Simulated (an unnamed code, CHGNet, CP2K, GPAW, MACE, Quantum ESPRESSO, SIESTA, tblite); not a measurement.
# Random packing of Na45P55 (at. %) (65 atoms) in SIESTA

How do the settings of SIESTA change the result for random packing of Na45P55 (at. %) (65 atoms)? A plane-wave run serves as the yardstick.

Method: the method is named at each step, in SIESTA 5.4.2.

## Step 1: The structure

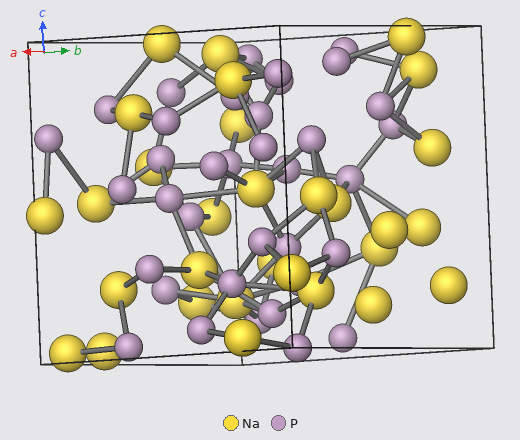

The starting structure, seen from a free direction (sodium yellow, phosphorus pink). Bonds to atoms that aren't drawn are left out. Some periodic images of atoms are drawn too.

The cell holds 65 atoms: 29 Na and 36 P. Cell: a = 11.120 Å, b = 11.120 Å, c = 11.120 Å, α = 90.0°, β = 90.0°, γ = 90.0°. 65 atoms (29 Na, 36 P) packed at random in a cube at 2.15 g/cm³ and pushed apart as soft spheres; a start for melting by ab initio MD, not an equilibrated structure. Then every atom was moved at random, 0.05 Å r.m.s. a Cartesian component.

The yardstick, on the same geometry:

```
method                 : Kohn-Sham DFT, PBE, PAW, plane waves (unnamed code); cutoff 420 eV, Γ point, fermi-dirac smearing of 0.05 eV; PAW set soft_2
r.m.s. force component : 0.7795 eV/Å
longest force          : 2.919 eV/Å
pressure               : 3.044 GPa
SCF cycles             : 11
time                   : 18 s on 4 threads of Arm Neoverse V1, shared host
CPU time               : 66 s
```

## Step 2: PBE, DZP, shift 0.01 Ry, mesh 500 Ry

Method: Kohn-Sham DFT, PBE, PseudoDojo 0.4.1 norm-conserving pseudopotentials (converted to PSML), numerical atomic orbitals (DZP), diagonalisation.

The .psml files are PseudoDojo norm-conserving potentials that we converted to this format, checked against plane waves on the same files for H, C, O, Si, Ge and Ca alone.

Input file input.fdf:

```
SystemLabel cell
NumberOfAtoms 65
NumberOfSpecies 2
%block ChemicalSpeciesLabel
  1 11 Na
  2 15 P
%endblock ChemicalSpeciesLabel
LatticeConstant 1.0 Ang
%block LatticeVectors
  11.11950 0.00000 0.00000
  0.00000 11.11950 0.00000
  0.00000 0.00000 11.11950
%endblock LatticeVectors
PAO.BasisSize DZP
PAO.EnergyShift 0.01 Ry
XC.Functional GGA
XC.Authors PBE
MeshCutoff 500 Ry
%block kgrid_Monkhorst_Pack
  1 0 0 0.0
  0 1 0 0.0
  0 0 1 0.0
%endblock kgrid_Monkhorst_Pack
SolutionMethod diagon
OccupationFunction FD
ElectronicTemperature 580 K
SCF.Mixer.Method Pulay
SCF.Mixer.Weight 0.05
SCF.Mixer.History 8
SCF.Mix Hamiltonian
MaxSCFIterations 300
SCF.DM.Tolerance 1e-04
SCF.H.Tolerance 1.0e-3 eV
WriteForces T
Write.HirshfeldPop T
Write.VoronoiPop T
Write.DM F
Write.H F
XML.Write F
AtomicCoordinatesFormat Fractional
%block AtomicCoordinatesAndAtomicSpecies
  0.96906 0.77913 0.04266 1
  0.43205 0.02577 0.61207 1
  0.94372 0.06404 0.03190 1
  0.21000 0.99836 0.19498 1
  0.55331 0.74467 0.19161 1
  0.72098 0.30797 0.97953 1
  0.88706 0.31675 0.76432 1
  0.41064 0.31145 0.18423 1
  0.10424 0.81824 0.38423 1
  0.12942 0.12751 0.74139 1
  0.19847 0.06438 0.45646 1
  0.81160 0.17016 0.22307 1
  0.36733 0.89733 0.37189 1
  0.47864 0.34497 0.94716 1
  0.72024 0.02050 0.49861 1
  0.03969 0.18165 0.31123 1
  0.96241 0.00999 0.46180 1
  0.32168 0.96007 0.96869 1
  0.36469 0.67531 0.46691 1
  0.59276 0.80266 0.48413 1
  0.02725 0.58369 0.33366 1
  0.52565 0.50157 0.52012 1
  0.13162 0.89288 0.62761 1
  0.30817 0.77484 0.14613 1
  0.90357 0.93248 0.23611 1
  0.84641 0.68478 0.84761 1
  0.13082 0.84981 0.87191 1
  0.70230 0.01762 0.04071 1
  0.64071 0.35623 0.27545 1
  0.49710 0.81905 0.89907 2
  0.21104 0.24158 0.93765 2
  0.46091 0.07671 0.22810 2
  0.49484 0.70516 0.66194 2
  0.69809 0.29491 0.50096 2
  0.66373 0.54327 0.80537 2
  0.90516 0.90970 0.85656 2
  0.75495 0.11255 0.78570 2
  0.70632 0.78551 0.01155 2
  0.96774 0.32444 0.52666 2
  0.43258 0.10699 0.83941 2
  0.30555 0.22107 0.61219 2
  0.77029 0.71342 0.34410 2
  0.26781 0.40511 0.86169 2
  0.17931 0.21896 0.12940 2
  0.74419 0.51309 0.59038 2
  0.91819 0.38081 0.27642 2
  0.44397 0.45939 0.74962 2
  0.33310 0.85436 0.75838 2
  0.46251 0.18653 0.45015 2
  0.26210 0.41676 0.58566 2
  0.74019 0.56272 0.22225 2
  0.67134 0.92521 0.29838 2
  0.36656 0.48821 0.33972 2
  0.12232 0.50045 0.05756 2
  0.93160 0.01226 0.70023 2
  0.59414 0.18410 0.62840 2
[... 5 atom lines left out ...]
  0.89963 0.56093 0.07844 2
  0.48798 0.51561 0.13212 2
  0.15473 0.57954 0.54617 2
  0.20507 0.40721 0.23649 2
%endblock AtomicCoordinatesAndAtomicSpecies
```

The run is started by

```console
> OMP_NUM_THREADS=1 mpirun -np 2 siesta < input.fdf > output.txt
```

Log:

```text
Version         : 5.4.2
reinit: System Name:
reinit: System Label: cell
initatom: Reading input for the pseudopotentials and atomic orbitals ----------
Species number:   1 Atomic number:   11 Label: Na
Species number:   2 Atomic number:   15 Label: P
Ground state valence configuration (from tables):   3s01  3p00  3d00  4f00
Ground state valence configuration (from tables):   3s02  3p03  3d00  4f00
---- Processing specs for species: Na
GGA--PBE XC_GGA_X_PBE--XC_GGA_C_PBE pb
Semicore shell(s) with  8 electrons included in the valence for Na
---- Processing specs for species: P
GGA--PBE XC_GGA_X_PBE--XC_GGA_C_PBE pb
Semicore shell(s): 2s 2p
Fallback to non-perturbative polarization scheme for Na
Please see the manual if this is not desired in principle
Na pseudopotential only contains V_ls up to l=1 -- lmxkb reset.
P pseudopotential only contains V_ls up to l=2 -- lmxkb reset.
Using PAO.SplitTailNorm
%block ChemicalSpeciesLabel
    1   11 Na                      # Species index, atomic number, species label
    2   15 P                       # Species index, atomic number, species label
%endblock ChemicalSpeciesLabel
%block PAO.Basis                 # Define Basis set
Na                    4                    # Species label, number of l-shells
 n=2   0   1                         # n, l, Nzeta
   2.609
   1.000
 n=3   0   2                         # n, l, Nzeta
   8.808      6.635
   1.000      1.000
 n=2   1   1                         # n, l, Nzeta
   3.003
   1.000
 n=3   1   1                         # n, l, Nzeta
   8.808
   1.000
P                     2                    # Species label, number of l-shells
 n=3   0   2                         # n, l, Nzeta
   4.859      3.414
   1.000      1.000
 n=3   1   2 P   1                   # n, l, Nzeta, Polarization, NzetaPol
   6.081      4.321
   1.000      1.000
%endblock PAO.Basis
coor:   Atomic-coordinates input format  =     Fractional
siesta: System type = bulk
initatomlists: Number of atoms, orbitals, and projectors:     65   729   880
siesta: ******************** Simulation parameters ****************************
Total number of electrons:   441.000000
Total ionic charge:   441.000000
 Kpoints in:            1 . Kpoints trimmed:            1
siesta: k-grid: Number of k-points = 1
siesta: k-points from Monkhorst-Pack grid
siesta: k-cutoff (effective) =     5.560 Ang
siesta: k-point supercell and displacements
siesta: k-grid:     1     0     0      0.000
siesta: k-grid:     0     1     0      0.000
siesta: k-grid:     0     0     1      0.000
                     ====================================
                        Single-point calculation
                     ====================================
outcell: Unit cell vectors (Ang):
       11.119500    0.000000    0.000000
        0.000000   11.119500    0.000000
        0.000000    0.000000   11.119500
outcell: Cell vector modules (Ang)   :   11.119500   11.119500   11.119500
outcell: Cell angles (23,13,12) (deg):     90.0000     90.0000     90.0000
outcell: Cell volume (Ang**3)        :   1374.8515
Gamma-point calculation with multiply-connected orbital pairs
Gamma-point calculation with multiply-connected orbital pairs
Folding of H and S implicitly performed
Folding of H and S implicitly performed
new_DM -- step:     1
Initializing Density Matrix...
Attempting to read DM from file... Failed...
DM filled with atomic data:
InitMesh: MESH = 150 x 150 x 150 = 3375000
InitMesh: Mesh cutoff (required, used) =   500.000   502.937 Ry
stepf: Fermi-Dirac step function
        iscf     Eharris(eV)        E_KS(eV)     FreeEng(eV)     dDmax    Ef(eV) dHmax(eV)
   scf:    1   -42696.663485   -42783.654736   -42783.960567  0.857440 -4.280578  9.760186
   scf:    2   -42801.029353   -42793.963125   -42794.293196  0.154501 -4.241947  7.024761
   scf:    3   -42802.724690   -42799.700222   -42800.076794  0.190785 -4.197444  4.213784
   scf:    4   -42802.390923   -42801.306295   -42801.698416  0.055744 -4.178841  3.262634
   scf:    5   -42802.441462   -42801.969317   -42802.369190  0.046592 -4.168844  2.551139
   scf:    6   -42802.629948   -42802.375659   -42802.777562  0.037892 -4.167175  1.653038
[...]
scf:   20   -42802.774509   -42802.774502   -42803.183529  0.000063 -4.204385  0.001695
   scf:   21   -42802.774517   -42802.774509   -42803.183530  0.000059 -4.204432  0.001201
   scf:   22   -42802.774522   -42802.774516   -42803.183531  0.000060 -4.204457  0.000931
SCF Convergence by DM+H criterion
max |DM_out - DM_in|         :     0.0000600973
max |H_out - H_in|      (eV) :     0.0009311074
SCF cycle converged after 22 iterations
Using DM_out to compute the final energy and forces
siesta: E_KS(eV) =           -42802.7745
siesta: E_KS - E_eggbox =    -42802.7745
siesta: Atomic forces (eV/Ang):
     1    0.560973   -0.210044    0.784408
     2    0.032927   -1.792178    0.581296
     3    1.150241    0.667813   -0.722271
     4   -0.233276   -0.000615   -0.187226
     5    0.026853   -0.168769   -0.218571
     6   -0.298633    0.516811   -0.388501
[...]
63    0.120777    1.176923    0.995700
    64   -0.565561   -0.054554    1.015222
    65   -1.153030    0.355994   -0.191462
----------------------------------------
   Tot    0.029786    0.034596    0.036207
----------------------------------------
   Max    2.767116
   Res    0.793440    sqrt( Sum f_i^2 / 3N )
----------------------------------------
   Max    2.767116    constrained
Stress tensor Voigt[x,y,z,yz,xz,xy] (kbar):      -29.81      -41.02      -30.33        5.88        3.75       -6.19
(Free)E + p*V (eV/cell)   -42774.2485
Target enthalpy (eV/cell)   -42803.1835
siesta: Program's energy decomposition (eV):
siesta: Ebs     =    -10296.482089
siesta: Eions   =     56199.173504
siesta: Ena     =      6796.175614
siesta: Ekin    =     24370.363100
siesta: Enl     =    -10644.924135
siesta: DEna    =       277.119201
siesta: DUscf   =         8.937738
siesta: Ex      =     -6903.890130
siesta: Ec      =      -507.382401
siesta: Exc     =     -7411.272530
siesta: Eharris =    -42802.774522
siesta: Etot    =    -42802.774516
siesta: FreeEng =    -42803.183531
siesta: Final energy (eV):
siesta:  Band Struct. =  -10296.482089
siesta:       Kinetic =   24370.363100
siesta:       Hartree =   17085.507608
siesta:         Exch. =   -6903.890130
siesta:         Corr. =    -507.382401
siesta:   Exch.-corr. =   -7411.272530
siesta:  Ion-electron =  -59645.222876
siesta:       Ion-ion =  -17202.149817
siesta:         Total =  -42802.774516
siesta:         Fermi =      -4.204457
siesta: Stress tensor (static) (eV/Ang**3):
siesta:    -0.018606   -0.003864    0.002343
siesta:    -0.003864   -0.025600    0.003673
siesta:     0.002343    0.003673   -0.018932
siesta: Cell volume =       1374.851455 Ang**3
siesta: Pressure (static):
siesta:                Solid            Molecule  Units
siesta:           0.00022922          0.00040860  Ry/Bohr**3
siesta:           0.02104594          0.03751568  eV/Ang**3
siesta:          33.71931317         60.10675261  kBar
    Orbital volume contribution        =          57.388565 eV
    (Free)E + p_basis*V_orbitals       =      -42745.794967 eV
    (Free)Eharris+ p_basis*V_orbitals  =      -42745.794973 eV
Hirshfeld Atomic Populations:
Atom #   charge [q] valence [e]  Species
     1     0.086190    8.913810  Na
     2     0.099763    8.900237  Na
     3     0.073724    8.926276  Na
     4     0.053330    8.946670  Na
     5     0.090737    8.909263  Na
     6     0.122658    8.877342  Na
[...]
30     0.000899    4.999101  P
    31    -0.031964    5.031964  P
    32    -0.172731    5.172731  P
    33    -0.117751    5.117751  P
    34    -0.043647    5.043647  P
    35    -0.053550    5.053550  P
[...]
--------------------
 Total     0.000008
Voronoi Atomic Populations:
Atom #   charge [q] valence [e]  Species
[...]
27     0.082675    8.917325  Na
    28     0.118711    8.881289  Na
    29     0.123541    8.876459  Na
[...]
63    -0.191730    5.191730  P
    64    -0.063772    5.063772  P
    65    -0.019919    5.019919  P
--------------------
 Total     0.000008
```

Hardware: 2 MPI ranks of Arm Neoverse V1, shared host.

Banners, paths, timers and routine set-up lines are dropped from the logs unmarked, and long logs keep their key lines alone; longer cuts are marked.

Against the reference:

| Quantity | Value |
| --- | --- |
| r.m.s. force component | 0.7934 eV/Å |
| r.m.s. difference of force components | 92.19 meV/Å |
| longest difference of force vectors | 413.7 meV/Å |
| force difference over r.m.s. force | 11.83 % |
| slope of forces against the reference's | 1.011 |
| correlation of force components | 0.9933 |
| pressure | 3.372 GPa |
| pressure difference | 0.3275 GPa |

Length of the force difference by element (eV/Å):

| element | atoms | mean | most |
| --- | --- | --- | --- |
| Na | 29 | 0.087 | 0.19 |
| P | 36 | 0.17 | 0.41 |

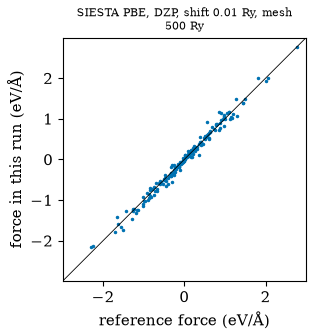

Force components against those of the reference; the line marks equality.

Local excerpt of 10 atoms (numbers count through the whole input) about P33, which bears the longest force; x, y, z are measured from there.

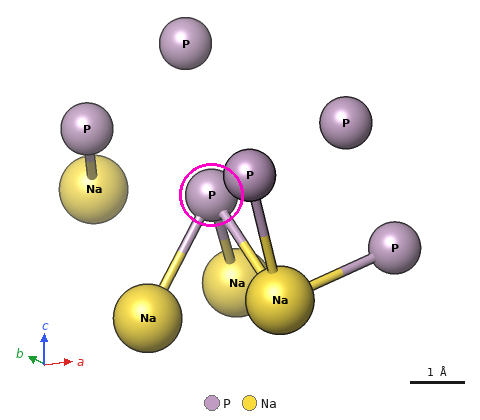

The atoms of the table, within 3.7 Å (arrows a, b, c point along x, y, z); some may hide others; the central atom is ringed.

| atom | x | y | z | distance (Å) | Hirshfeld charge (e) | Fx | Fy | Fz (eV/Å) |
| --- | --- | --- | --- | --- | --- | --- | --- | --- |
| P33 | 0.00 | 0.00 | 0.00 | 0.00 | -0.12 | -0.84 | 0.13 | 2.77 |
| Na20 | 1.09 | 1.08 | -1.98 | 2.50 | 0.11 | 1.00 | -0.14 | 0.19 |
| Na19 | -1.45 | -0.33 | -2.17 | 2.63 | 0.08 | -0.90 | 0.28 | 0.39 |
| P48 | -1.80 | 1.66 | 1.07 | 2.67 | -0.12 | 1.92 | -1.23 | -0.88 |
| Na22 | 0.34 | -2.26 | -1.58 | 2.78 | 0.10 | -0.11 | -0.94 | -0.20 |
| P30 | 0.03 | 1.27 | 2.64 | 2.93 | 0.00 | 0.87 | -0.06 | 0.12 |
| P47 | -0.57 | -2.73 | 0.97 | 2.96 | 0.00 | -0.20 | 0.74 | -1.00 |
| P35 | 1.88 | -1.80 | 1.59 | 3.05 | -0.05 | -0.86 | -1.22 | -2.12 |
| P45 | 2.77 | -2.14 | -0.80 | 3.59 | 0.00 | 0.86 | -0.54 | 2.00 |
| Na2 | -0.70 | 3.57 | -0.55 | 3.67 | 0.10 | 0.03 | -1.79 | 0.58 |

Forces lie 12 % from the reference's.

## Step 3: revPBE, PBE potentials, DZP, shift 0.01 Ry, mesh 500 Ry

Method: Kohn-Sham DFT, revPBE, PseudoDojo 0.4.1 norm-conserving pseudopotentials (converted to PSML), numerical atomic orbitals (DZP), diagonalisation.

input.fdf, as its differences from that of step 2:

```diff
@@ -16,3 +16,3 @@
 XC.Functional GGA
-XC.Authors PBE
+XC.Authors revPBE
 MeshCutoff 500 Ry
```

Log:

```text
Version         : 5.4.2
reinit: System Name:
reinit: System Label: cell
initatom: Reading input for the pseudopotentials and atomic orbitals ----------
Species number:   1 Atomic number:   11 Label: Na
Species number:   2 Atomic number:   15 Label: P
Ground state valence configuration (from tables):   3s01  3p00  3d00  4f00
Ground state valence configuration (from tables):   3s02  3p03  3d00  4f00
---- Processing specs for species: Na
GGA--PBE XC_GGA_X_PBE--XC_GGA_C_PBE pb
Semicore shell(s) with  8 electrons included in the valence for Na
[... lines left out ...]
stepf: Fermi-Dirac step function
        iscf     Eharris(eV)        E_KS(eV)     FreeEng(eV)     dDmax    Ef(eV) dHmax(eV)
[... lines left out ...]
SCF Convergence by DM+H criterion
[... lines left out ...]
SCF cycle converged after 24 iterations
[... lines left out ...]
   Max    2.848982
[... lines left out ...]
   Max    2.848982    constrained
Stress tensor Voigt[x,y,z,yz,xz,xy] (kbar):      -40.34      -51.90      -40.98        5.97        3.69       -6.25
[... lines left out ...]
siesta: FreeEng =    -42832.876058
[... lines left out ...]
siesta:       Ion-ion =  -17193.903821
siesta:         Total =  -42832.466693
siesta:         Fermi =      -4.142508
siesta: Stress tensor (static) (eV/Ang**3):
siesta:    -0.025180   -0.003904    0.002300
siesta:    -0.003904   -0.032393    0.003727
siesta:     0.002300    0.003727   -0.025577
siesta: Cell volume =       1374.851455 Ang**3
siesta: Pressure (static):
siesta:                Solid            Molecule  Units
siesta:           0.00030187          0.00048499  Ry/Bohr**3
siesta:           0.02771687          0.04452965  eV/Ang**3
siesta:          44.40731844         71.34435940  kBar
    Orbital volume contribution        =          58.303771 eV
    (Free)E + p_basis*V_orbitals       =      -42774.572288 eV
    (Free)Eharris+ p_basis*V_orbitals  =      -42774.572289 eV
Hirshfeld Atomic Populations:
Atom #   charge [q] valence [e]  Species
     1     0.086638    8.913362  Na
     2     0.099333    8.900667  Na
     3     0.074592    8.925408  Na
[...]
30     0.002648    4.997352  P
    31    -0.031481    5.031481  P
    32    -0.176380    5.176380  P
[...]
--------------------
 Total     0.000004
Voronoi Atomic Populations:
Atom #   charge [q] valence [e]  Species
[...]
28     0.121513    8.878487  Na
    29     0.126390    8.873610  Na
[...]
64    -0.065007    5.065007  P
    65    -0.018003    5.018003  P
--------------------
 Total     0.000004
```

Against the reference:

```
r.m.s. force component                  : 0.8152 eV/Å
r.m.s. difference of force components   : 89.63 meV/Å
longest difference of force vectors     : 357.9 meV/Å
force difference over r.m.s. force      : 11.5 %
slope of forces against the reference's : 1.04
correlation of force components         : 0.9947
pressure                                : 4.441 GPa
pressure difference                     : 1.396 GPa
```

Against the first run (12 %), the force difference from the reference is 11 %; the model has changed, so this is no error of the program alone.

(Part 1 of 2 ends here.)

[Also dropped from logs without a mark: logging warnings of Python, and SIESTA's first energy breakdown and zero terms.]

[Logs are printed without paths, hosts, clocks, repeated set-up lines and the standing remarks that a program may print on its own settings, such as how far it seeks lower states.]

[Hosts, paths, dates, database ids (printed as entryN), source tags and the programs' standing remarks are cut or masked in the printed files.]

[This study's Quantum ESPRESSO runs used version 7.5.]
